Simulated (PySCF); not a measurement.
## Ge16H24: excited-state calculation

Ge16H24, computed with TDDFT PBE/def2-SVP, vertical, gas phase, core orbitals frozen in the response (PySCF 2.14.0).

The geometry comes from this level: GFN2-xTB.

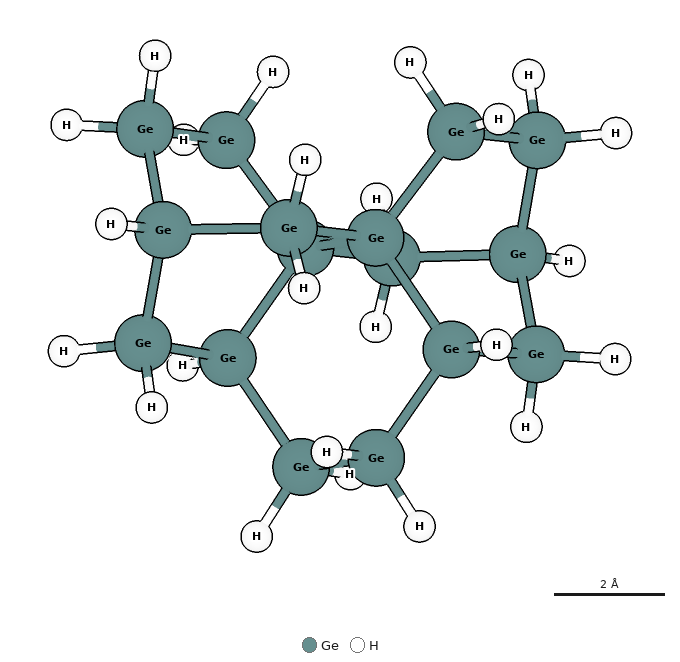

Figure 1. The structure as given in the input (ball-and-stick view, seen at a tilt). Sticks mark near contacts. Bond lengths as drawn: Ge–Ge 2.40 to 2.51 Å and Ge–H 1.52 to 1.54 Å.

## Input file
```
{"job": {"kind": "uv", "basis": "def2-SVP", "grid": 1, "kgrid": 0, "vcut": null, "nstates": 6, "ntriplets": 2, "tda": false, "delta": ["ip_vertical"], "pop": true, "xc": "PBE"}, "charge": 0, "multiplicity": 1}
Ge    -0.519017    -1.198115     3.736177
Ge    -0.506262    -1.170342    -0.451101
Ge    -0.507013    -1.079047    -2.904583
Ge    -2.496567    -2.298468     2.892300
Ge    -2.471949    -2.297925     0.479888
Ge    -0.520571     1.198093    -3.736863
Ge    -2.471996     2.299699    -0.479315
Ge    -0.505780     1.079947     2.904575
Ge    -2.496919     2.300346    -2.891835
Ge    -0.504481     1.172608     0.451021
Ge     3.534359    -1.145932    -0.347271
Ge     1.444574    -2.322859     2.874357
Ge     1.535354    -2.257003     0.442087
Ge     1.537038     2.258674    -0.443726
Ge     1.443070     2.322953    -2.876288
Ge     3.534519     1.146407     0.347459
H     -0.510145    -1.198823     5.267603
H     -1.673978    -1.882652    -3.455593
H      0.684718    -1.864888    -3.437707
H     -3.767965    -1.663141     3.420336
H     -2.600157    -3.718587     3.413461
H     -3.737756    -1.651744    -0.066729
H     -2.589996    -3.713922    -0.057228
H     -0.512587     1.199633    -5.268446
H     -2.590467     3.715372     0.057833
H     -3.736674     1.652285     0.068240
H     -1.674051     1.882117     3.455781
H      0.684629     1.866914     3.439151
H     -2.598638     3.720932    -3.412189
H     -3.769553     1.666215    -3.419027
H      3.549411    -1.191021    -1.867225
H      4.805788    -1.886868     0.013192
H      2.702610    -1.669161     3.429867
H      1.562519    -3.738148     3.414593
H      1.559510    -3.707324    -0.068708
H      1.560692     3.709433     0.066257
H      1.560434     3.738436    -3.415987
H      2.701168     1.670323    -3.433112
H      4.806609     1.887939    -0.010083
H      3.545518     1.191463     1.867929
```

The first line tells a small driver script what to run in PySCF; the rest is the geometry in Å.

Launch command:
```bash
OMP_NUM_THREADS=2 python <driver script> task.json out
```

## What the program printed
```
start: PBE on a coarse grid of 166947 points
cycle   1  E = -33237.2470224991  dE = -8.077e+00  |g| = 1.818e+00  |ddm| = 7.172e+00
cycle   2  E = -33237.0468586908  dE =  2.002e-01  |g| = 2.226e+00  |ddm| = 2.396e+00
cycle   3  E = -33237.5051669373  dE = -4.583e-01  |g| = 2.837e-01  |ddm| = 1.798e+00
cycle   4  E = -33237.5349032752  dE = -2.974e-02  |g| = 6.138e-02  |ddm| = 5.540e-01
cycle   5  E = -33237.5359823296  dE = -1.079e-03  |g| = 2.763e-02  |ddm| = 1.299e-01
cycle   6  E = -33237.5361865580  dE = -2.042e-04  |g| = 5.171e-03  |ddm| = 4.642e-02
final grid: 166947 points
cycle   7  E = -33237.5361790906  dE =  7.467e-06  |g| = 8.398e-03  |ddm| = 1.980e-02
cycle   8  E = -33237.5361411548  dE =  3.794e-05  |g| = 1.510e-02  |ddm| = 3.329e-02
cycle   9  E = -33237.5361989275  dE = -5.777e-05  |g| = 1.460e-03  |ddm| = 2.274e-02
cycle  10  E = -33237.5362058605  dE = -6.933e-06  |g| = 3.751e-04  |ddm| = 2.649e-03
cycle  11  E = -33237.5362014989  dE =  4.362e-06  |g| = 9.563e-05  |ddm| = 7.158e-04
converged SCF energy = -33237.5362014989
Vertical ionisation energy (delta-SCF) = 7.6158 eV   <S^2> = 0.751

Static polarisability (au): isotropic 518.854, principal 440.321 521.603 594.637

Singlet excitations
state   eV       nm        f      main configurations
  1   4.0798    303.9   0.00000   H->L 0.98
  2   4.1432    299.2   0.00013   H-1->L 0.98
  3   4.2697    290.4   0.00000   H-2->L 0.97
  4   4.3260    286.6   0.00463   H->L+1 0.82, H-3->L 0.14
  5   4.3685    283.8   0.00311   H-1->L+1 0.91
  6   4.4462    278.9   0.02616   H-3->L 0.69, H->L+1 0.10, H->L+3 0.09

Triplet excitations (Tamm-Dancoff, eV): 3.9025 3.9791
```

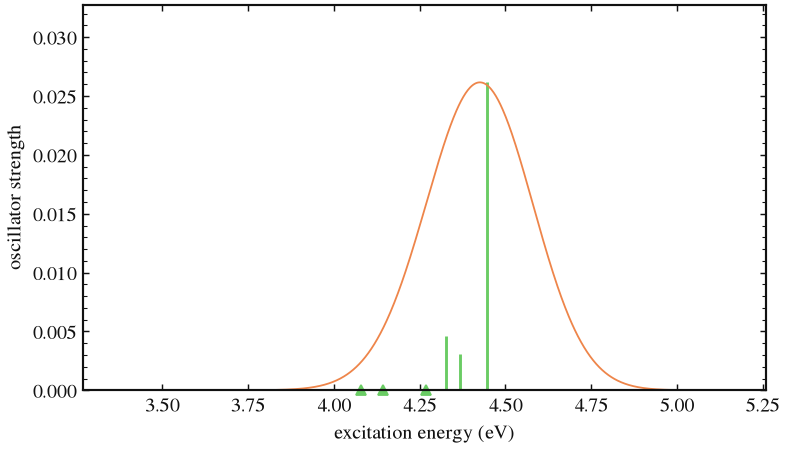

Figure 2. Computed excitations as sticks (degenerate states added up, dark ones marked on the axis), with a Gaussian envelope of 0.35 eV full width at half maximum, scaled to the tallest. Of the 6 states the lowest lies at 4.08 eV (f = 0.000); the strongest line is at 4.45 eV, or 279 nm (f = 0.026).

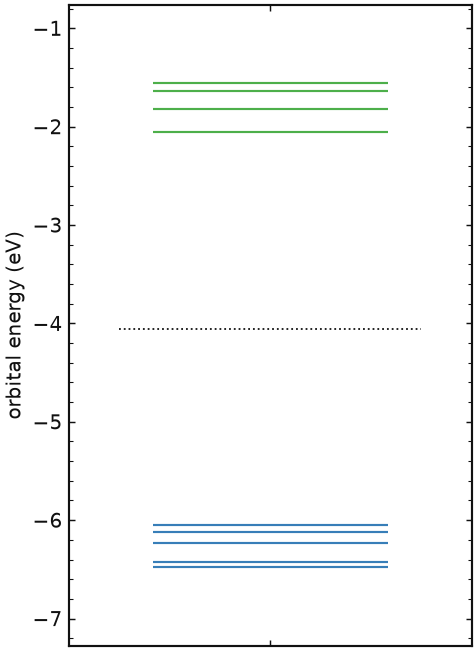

Figure 3. Orbital energies near the frontier; the dotted line parts filled from empty levels, and levels within 0.02 eV of each other stand side by side. Highest filled −6.05 eV, lowest empty −2.06 eV, 3.99 eV apart.

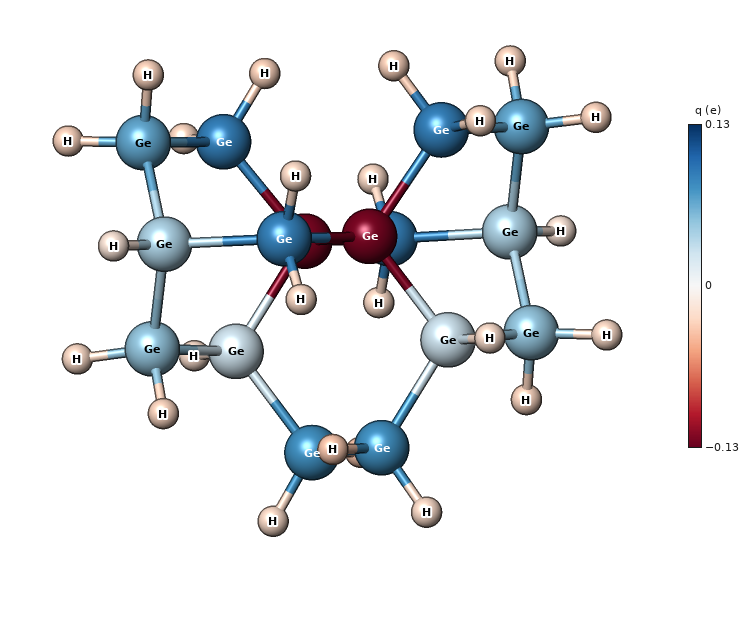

Figure 4. Mulliken charges, as the colour of each atom (ball-and-stick view, seen at a tilt). By element: Ge −0.12 to +0.09 and H −0.04 to −0.02 e.

## Results in brief

```json
{"quantity": "outcome", "value": "converged"}
{"quantity": "total energy", "value": "−33237.536201 hartree"}
{"quantity": "HOMO", "value": "−6.05 eV"}
{"quantity": "LUMO", "value": "−2.06 eV"}
{"quantity": "dipole moment", "value": "0.02 D"}
{"quantity": "mean polarisability", "value": "518.85 a.u."}
{"quantity": "vertical ionisation energy", "value": "7.62 eV"}
{"quantity": "lowest singlet excitation", "value": "4.08 eV"}
{"quantity": "hardware", "value": "2 CPU threads, shared host"}
{"quantity": "wall time", "value": "3 min (CPU time 5.6 min)"}
{"quantity": "peak memory", "value": "1.6 GiB"}
```

Spin–orbit coupling is left out, which matters for the heavy atoms.

Hardware used: 2 threads of Arm Neoverse N1. The machine was shared with other jobs.
